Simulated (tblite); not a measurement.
**C$_{2}$H$_{8}$NSi: geometry relaxation (part 1 of 2)**

The run: geometry relaxation of C$_{2}$H$_{8}$NSi, multiplicity 2, SMILES CN(C)[SiH2]. Method and program: GFN2-xTB geometry optimisation, gas phase (tblite 0.8.0).

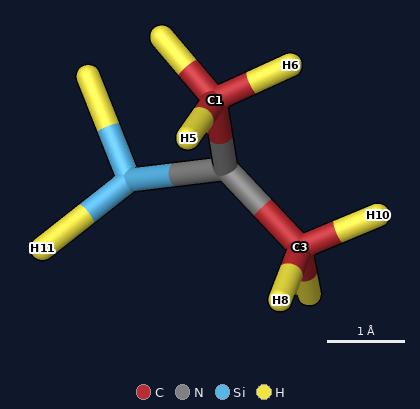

Figure 1. The input geometry (stick view, seen at a tilt; atoms are numbered from 1 in the order of the input).

The input
```
{"job": {"kind": "relax", "xc": "GFN2-xTB", "basis": "xTB"}, "charge": 0, "multiplicity": 2}
C     -0.258900     1.440700     0.192900
N     -0.054900     0.035900     0.254100
C     -1.227600    -0.776100     0.275700
Si     1.480400    -0.645900    -0.198300
H     -0.765200     1.754000    -0.738100
H     -0.939300     1.781500     1.016200
H      0.672900     2.006300     0.271500
H     -1.815700    -0.664400    -0.662600
H     -0.997100    -1.841300     0.407600
H     -1.923900    -0.474800     1.106800
H      1.692700    -0.840200    -1.663600
H      2.553300     0.237000     0.323700
```

The first line tells a small driver script what to run in tblite; the rest is the geometry in Å.

Run as:
```bash
OMP_NUM_THREADS=1 python <driver script> task.json out
```

Log
```
step      E/eV     max force
  0    -352.71221    1.424
  1    -352.77013    0.447
  2    -352.78030    0.227
  3    -352.78710    0.205
  4    -352.79026    0.159
  5    -352.79264    0.128
  6    -352.79395    0.087
  7    -352.79514    0.113
  8    -352.79587    0.097
  9    -352.79642    0.052
 10    -352.79690    0.075
 11    -352.79732    0.067
 12    -352.79757    0.038
 13    -352.79772    0.028
 14    -352.79782    0.027
 15    -352.79790    0.024
 16    -352.79796    0.017
 17    -352.79800    0.015
 18    -352.79803    0.014
 19    -352.79806    0.014
 20    -352.79809    0.015
 21    -352.79813    0.015
 22    -352.79817    0.017
 23    -352.79821    0.017
 24    -352.79824    0.018
 25    -352.79827    0.013
 26    -352.79829    0.009
```

Trajectory as extended XYZ (Å, eV, eV/Å), 27 frames, from step=0 to step=26
```
12
Properties=species:S:1:pos:R:3:forces:R:3 step=0 energy=-352.71221
C    -0.2589    1.4407    0.1929   -0.9480   0.8530   0.2930
N    -0.0549    0.0359    0.2541    1.2230  -0.7300   0.0140
C    -1.2276   -0.7761    0.2757   -1.1800   0.1200   0.1410
Si    1.4804   -0.6459   -0.1983   -0.0180   0.5140  -0.2010
H    -0.7652    1.7540   -0.7381    0.1390  -0.1030  -0.0110
H    -0.9393    1.7815    1.0162    0.4570  -0.2650  -0.3240
H     0.6729    2.0063    0.2715   -0.0940  -0.3050   0.0130
H    -1.8157   -0.6644   -0.6626    0.1840  -0.0910   0.2610
H    -0.9971   -1.8413    0.4076    0.1290   0.4070  -0.0600
H    -1.9239   -0.4748    1.1068    0.5760  -0.1230  -0.4720
H     1.6927   -0.8402   -1.6636   -0.1220  -0.0210   0.4090
H     2.5533    0.2370    0.3237   -0.3440  -0.2560  -0.0620
12
Properties=species:S:1:pos:R:3:forces:R:3 step=1 energy=-352.77013
C    -0.2725    1.4529    0.1971   -0.0780  -0.0070   0.0040
N    -0.0374    0.0254    0.2543   -0.1580   0.0350   0.1530
C    -1.2444   -0.7744    0.2777   -0.0220   0.0310  -0.0320
Si    1.4802   -0.6386   -0.2011    0.2740   0.2220  -0.2750
H    -0.7632    1.7525   -0.7383    0.0400  -0.0780  -0.0760
H    -0.9328    1.7777    1.0115    0.1210  -0.1350   0.0300
H     0.6716    2.0019    0.2717   -0.1770  -0.2180   0.0200
H    -1.8131   -0.6657   -0.6589    0.0460  -0.0230   0.0670
H    -0.9953   -1.8355    0.4067    0.0230   0.3360  -0.0470
H    -1.9157   -0.4766    1.1000    0.2650   0.0380  -0.1190
H     1.6910   -0.8405   -1.6577   -0.0940  -0.0300   0.2910
H     2.5484    0.2333    0.3228   -0.2390  -0.1710  -0.0140
12
Properties=species:S:1:pos:R:3:forces:R:3 step=2 energy=-352.78030
C    -0.2753    1.4543    0.1976    0.0050  -0.1610  -0.0700
N    -0.0379    0.0247    0.2568   -0.0760   0.0600   0.0980
C    -1.2468   -0.7737    0.2774    0.1540   0.0790  -0.0820
Si    1.4846   -0.6341   -0.2059    0.0230   0.1760  -0.1420
H    -0.7623    1.7511   -0.7395    0.0120  -0.0650  -0.0770
H    -0.9301    1.7751    1.0115    0.0200  -0.0800   0.1100
H     0.6685    1.9979    0.2720   -0.1060  -0.1530   0.0230
H    -1.8120   -0.6662   -0.6573   -0.0080  -0.0030  -0.0140
H    -0.9947   -1.8294    0.4059    0.0390   0.1860  -0.0300
H    -1.9104   -0.4761    1.0973    0.1330   0.0830   0.0080
H     1.6892   -0.8410   -1.6523   -0.0690  -0.0430   0.1420
H     2.5439    0.2301    0.3224   -0.1280  -0.0790   0.0330
12
Properties=species:S:1:pos:R:3:forces:R:3 step=3 energy=-352.78710
C    -0.2778    1.4520    0.1965    0.0010  -0.1570  -0.0430
N    -0.0381    0.0249    0.2603    0.0200   0.0510   0.0280
C    -1.2456   -0.7712    0.2754    0.1650   0.1070  -0.0590
Si    1.4868   -0.6270   -0.2117   -0.1640   0.0840   0.0030
H    -0.7615    1.7487   -0.7420   -0.0140  -0.0630  -0.0660
H    -0.9278    1.7716    1.0138   -0.0250  -0.0580   0.0950
H     0.6645    1.9919    0.2728   -0.0190  -0.0800   0.0190
H    -1.8115   -0.6666   -0.6567   -0.0320   0.0250  -0.0740
H    -0.9933   -1.8216    0.4047    0.0680   0.0200  -0.0140
H    -1.9040   -0.4741    1.0957    0.0510   0.1050   0.0660
H     1.6866   -0.8424   -1.6460   -0.0420  -0.0570  -0.0390
H     2.5384    0.2265    0.3231   -0.0080   0.0230   0.0850
12
Properties=species:S:1:pos:R:3:forces:R:3 step=4 energy=-352.79026
C    -0.2795    1.4487    0.1956   -0.0130  -0.0590  -0.0090
N    -0.0376    0.0256    0.2625    0.0310   0.0370  -0.0030
C    -1.2428   -0.7682    0.2736    0.0790   0.0620  -0.0240
Si    1.4853   -0.6221   -0.2146   -0.1510   0.0140   0.0490
H    -0.7612    1.7463   -0.7444   -0.0220  -0.0670  -0.0380
H    -0.9269    1.7687    1.0162   -0.0320  -0.0570   0.0510
H     0.6622    1.9875    0.2734    0.0150  -0.0420   0.0120
H    -1.8117   -0.6664   -0.6576   -0.0150   0.0430  -0.0690
H    -0.9913   -1.8173    0.4038    0.0750  -0.0300  -0.0110
H    -1.8997   -0.4713    1.0958    0.0360   0.1020   0.0540
H     1.6845   -0.8441   -1.6435   -0.0320  -0.0580  -0.1110
H     2.5355    0.2250    0.3249    0.0300   0.0580   0.0980
12
Properties=species:S:1:pos:R:3:forces:R:3 step=5 energy=-352.79264
C    -0.2812    1.4456    0.1948   -0.0210   0.0500   0.0180
N    -0.0370    0.0269    0.2643    0.0080   0.0140  -0.0190
C    -1.2397   -0.7648    0.2719   -0.0290  -0.0060   0.0080
Si    1.4819   -0.6180   -0.2162   -0.0390  -0.0440   0.0400
H    -0.7615    1.7430   -0.7469   -0.0260  -0.0660  -0.0020
H    -0.9265    1.7650    1.0190   -0.0340  -0.0520   0.0040
H     0.6605    1.9830    0.2742    0.0310  -0.0070   0.0040
H    -1.8119   -0.6653   -0.6594    0.0180   0.0530  -0.0320
H    -0.9882   -1.8142    0.4029    0.0650  -0.0320  -0.0120
H    -1.8952   -0.4670    1.0966    0.0360   0.0830   0.0190
H     1.6821   -0.8466   -1.6435   -0.0310  -0.0480  -0.1140
H     2.5335    0.2248    0.3282    0.0220   0.0550   0.0860
12
Properties=species:S:1:pos:R:3:forces:R:3 step=6 energy=-352.79395
C    -0.2823    1.4447    0.1947   -0.0150   0.0780   0.0240
N    -0.0369    0.0280    0.2650   -0.0040  -0.0060  -0.0250
C    -1.2384   -0.7632    0.2710   -0.0650  -0.0340   0.0180
Si    1.4797   -0.6165   -0.2165    0.0480  -0.0580   0.0080
H    -0.7621    1.7400   -0.7484   -0.0270  -0.0530   0.0170
H    -0.9270    1.7621    1.0206   -0.0360  -0.0380  -0.0160
H     0.6600    1.9804    0.2747    0.0280   0.0160   0.0000
H    -1.8117   -0.6637   -0.6609    0.0340   0.0510  -0.0010
H    -0.9854   -1.8129    0.4021    0.0460  -0.0140  -0.0130
H    -1.8920   -0.4632    1.0974    0.0310   0.0610  -0.0030
H     1.6802   -0.8488   -1.6454   -0.0340  -0.0340  -0.0730
H     2.5326    0.2256    0.3316   -0.0060   0.0320   0.0630
12
Properties=species:S:1:pos:R:3:forces:R:3 step=7 energy=-352.79514
C    -0.2835    1.4451    0.1949    0.0020   0.0500   0.0200
N    -0.0369    0.0290    0.2652    0.0060  -0.0250  -0.0300
C    -1.2381   -0.7622    0.2705   -0.0500  -0.0330   0.0180
Si    1.4786   -0.6163   -0.2168    0.1000  -0.0480  -0.0240
H    -0.7632    1.7361   -0.7494   -0.0280  -0.0280   0.0290
H    -0.9284    1.7586    1.0219   -0.0370  -0.0150  -0.0250
H     0.6602    1.9784    0.2751    0.0130   0.0360  -0.0030
H    -1.8108   -0.6612   -0.6624    0.0360   0.0400   0.0240
H    -0.9819   -1.8119    0.4011    0.0150   0.0080  -0.0110
H    -1.8886   -0.4583    1.0981    0.0160   0.0300  -0.0170
H     1.6777   -0.8516   -1.6486   -0.0360  -0.0180  -0.0140
H     2.5317    0.2270    0.3360   -0.0380   0.0030   0.0340
12
Properties=species:S:1:pos:R:3:forces:R:3 step=8 energy=-352.79587
C    -0.2841    1.4459    0.1954    0.0170  -0.0020   0.0100
N    -0.0366    0.0291    0.2646    0.0260  -0.0300  -0.0300
C    -1.2385   -0.7621    0.2705   -0.0030  -0.0090   0.0100
Si    1.4794   -0.6171   -0.2172    0.0870  -0.0270  -0.0340
H    -0.7646    1.7332   -0.7495   -0.0250  -0.0060   0.0310
H    -0.9300    1.7563    1.0224   -0.0320  -0.0010  -0.0240
H     0.6606    1.9779    0.2754   -0.0060   0.0440  -0.0030
H    -1.8097   -0.6589   -0.6630    0.0250   0.0280   0.0290
H    -0.9794   -1.8114    0.4003   -0.0090   0.0170  -0.0070
H    -1.8863   -0.4547    1.0985    0.0010   0.0090  -0.0170
H     1.6755   -0.8537   -1.6511   -0.0330  -0.0090   0.0200
H     2.5305    0.2281    0.3396   -0.0490  -0.0130   0.0160
12
Properties=species:S:1:pos:R:3:forces:R:3 step=9 energy=-352.79642
C    -0.2842    1.4464    0.1959    0.0230  -0.0430  -0.0010
N    -0.0357    0.0286    0.2635    0.0410  -0.0210  -0.0240
C    -1.2387   -0.7621    0.2706    0.0430   0.0170   0.0000
Si    1.4813   -0.6183   -0.2180    0.0430  -0.0100  -0.0260
H    -0.7660    1.7310   -0.7490   -0.0180   0.0070   0.0280
H    -0.9319    1.7546    1.0222   -0.0190   0.0030  -0.0210
H     0.6608    1.9785    0.2755   -0.0240   0.0430  -0.0020
H    -1.8085   -0.6566   -0.6629    0.0100   0.0170   0.0230
H    -0.9777   -1.8109    0.3997   -0.0250   0.0140  -0.0030
H    -1.8847   -0.4518    1.0985   -0.0060  -0.0060  -0.0110
H     1.6732   -0.8554   -1.6527   -0.0250  -0.0050   0.0290
H     2.5288    0.2287    0.3425   -0.0420  -0.0150   0.0080
12
Properties=species:S:1:pos:R:3:forces:R:3 step=10 energy=-352.79690
C    -0.2838    1.4460    0.1963    0.0200  -0.0580  -0.0090
N    -0.0340    0.0278    0.2620    0.0440  -0.0050  -0.0110
C    -1.2381   -0.7617    0.2708    0.0670   0.0330  -0.0070
Si    1.4838   -0.6196   -0.2191   -0.0060  -0.0010  -0.0090
H    -0.7677    1.7291   -0.7479   -0.0100   0.0140   0.0210
H    -0.9339    1.7531    1.0217   -0.0020  -0.0030  -0.0160
H     0.6605    1.9799    0.2755   -0.0360   0.0360  -0.0010
H    -1.8071   -0.6543   -0.6624   -0.0020   0.0090   0.0110
H    -0.9768   -1.8102    0.3990   -0.0340   0.0050   0.0020
H    -1.8834   -0.4494    1.0983   -0.0040  -0.0140  -0.0050
H     1.6708   -0.8571   -1.6536   -0.0140  -0.0060   0.0190
H     2.5266    0.2290    0.3453   -0.0230  -0.0090   0.0050
12
Properties=species:S:1:pos:R:3:forces:R:3 step=11 energy=-352.79732
C    -0.2833    1.4449    0.1966    0.0090  -0.0410  -0.0130
N    -0.0317    0.0269    0.2606    0.0310   0.0110   0.0060
C    -1.2365   -0.7609    0.2708    0.0580   0.0310  -0.0110
Si    1.4861   -0.6208   -0.2203   -0.0360  -0.0010   0.0100
H    -0.7693    1.7277   -0.7465   -0.0020   0.0130   0.0100
H    -0.9356    1.7515    1.0207    0.0150  -0.0150  -0.0100
H     0.6594    1.9818    0.2756   -0.0390   0.0280   0.0000
H    -1.8059   -0.6520   -0.6617   -0.0060   0.0050   0.0010
H    -0.9766   -1.8094    0.3984   -0.0340  -0.0050   0.0050
H    -1.8822   -0.4475    1.0979    0.0070  -0.0170  -0.0020
H     1.6683   -0.8587   -1.6541   -0.0030  -0.0080   0.0000
H     2.5241    0.2290    0.3479   -0.0010  -0.0010   0.0050
12
Properties=species:S:1:pos:R:3:forces:R:3 step=12 energy=-352.79757
C    -0.2828    1.4435    0.1966   -0.0020  -0.0070  -0.0110
N    -0.0297    0.0265    0.2598    0.0120   0.0160   0.0180
C    -1.2345   -0.7598    0.2706    0.0260   0.0140  -0.0090
Si    1.4871   -0.6216   -0.2211   -0.0330  -0.0070   0.0170
H    -0.7704    1.7270   -0.7455    0.0020   0.0080  -0.0020
H    -0.9364    1.7502    1.0199    0.0200  -0.0230  -0.0020
H     0.6580    1.9836    0.2756   -0.0290   0.0220   0.0000
H    -1.8052   -0.6504   -0.6612   -0.0020   0.0060  -0.0040
H    -0.9771   -1.8089    0.3982   -0.0270  -0.0080   0.0040
H    -1.8811   -0.4467    1.0975    0.0170  -0.0130  -0.0010
H     1.6666   -0.8599   -1.6542    0.0040  -0.0090  -0.0120
H     2.5223    0.2290    0.3496    0.0120   0.0030   0.0030
12
Properties=species:S:1:pos:R:3:forces:R:3 step=13 energy=-352.79772
C    -0.2826    1.4428    0.1964   -0.0080   0.0170  -0.0070
N    -0.0285    0.0266    0.2598   -0.0020   0.0110   0.0200
C    -1.2331   -0.7591    0.2704   -0.0030  -0.0020  -0.0050
Si    1.4872   -0.6221   -0.2212   -0.0120  -0.0100   0.0130
H    -0.7709    1.7268   -0.7450    0.0010   0.0030  -0.0110
H    -0.9364    1.7491    1.0194    0.0140  -0.0230   0.0060
H     0.6567    1.9849    0.2756   -0.0160   0.0200  -0.0010
H    -1.8048   -0.6494   -0.6609    0.0040   0.0080  -0.0050
H    -0.9780   -1.8087    0.3981   -0.0180  -0.0070   0.0010
H    -1.8802   -0.4465    1.0972    0.0200  -0.0080   0.0010
H     1.6658   -0.8606   -1.6545    0.0060  -0.0090  -0.0120
H     2.5216    0.2289    0.3505    0.0130   0.0000   0.0000
12
Properties=species:S:1:pos:R:3:forces:R:3 step=14 energy=-352.79782
C    -0.2826    1.4425    0.1961   -0.0100   0.0250  -0.0030
N    -0.0278    0.0269    0.2602   -0.0080   0.0040   0.0160
C    -1.2322   -0.7586    0.2701   -0.0190  -0.0110  -0.0010
Si    1.4870   -0.6226   -0.2210    0.0080  -0.0080   0.0050
H    -0.7712    1.7268   -0.7449   -0.0020   0.0000  -0.0160
H    -0.9361    1.7480    1.0193    0.0050  -0.0180   0.0120
H     0.6555    1.9862    0.2755   -0.0050   0.0190  -0.0020
H    -1.8045   -0.6487   -0.6609    0.0090   0.0090  -0.0060
H    -0.9789   -1.8087    0.3981   -0.0090  -0.0050  -0.0020
H    -1.8793   -0.4466    1.0971    0.0170  -0.0030   0.0040
H     1.6654   -0.8613   -1.6548    0.0060  -0.0080  -0.0040
H     2.5214    0.2288    0.3510    0.0090  -0.0050  -0.0040
```

The GFN2-xTB geometry optimisation behind this (12 atoms in its input) took 0.1 s of wall time on one thread of Arm Neoverse V1. The host was shared with other jobs, which can slow a run.
